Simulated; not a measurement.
# Electron bands of ZnCl₂

A single layer of ZnCl₂ with a hexagonal cell, 2.7 Å from its lowest to its highest nuclei; a = 3.524 Å in the plane. These bands were computed with PBEsol (a plane-wave cutoff of 420 eV and 6 × 6 × 1 k-points). Dots are the computed points. Zero is the top of the valence band.

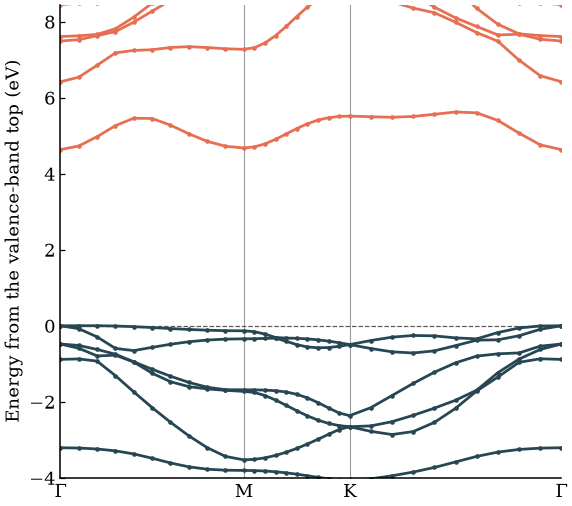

## Questions

1. Where on the path does the valence band peak?
2. Where is the bottom of the conduction band?
3. Is the gap on this path direct, and how large is it?

## Answers

1. Between Γ and M (about 10 % of the way from Γ).
2. At Γ.
3. It is indirect, but only by 2 meV: 4.63 eV.

PBEsol as a rule gives too small a gap, so the measured one is probably larger.

Cost of the run (SCF and bands, PBEsol, ZnCl2, 3 atoms, k-mesh 6×6×1, cutoff 420 eV): 2.5 s of wall time on 4 threads of Arm Neoverse V2, shared host.
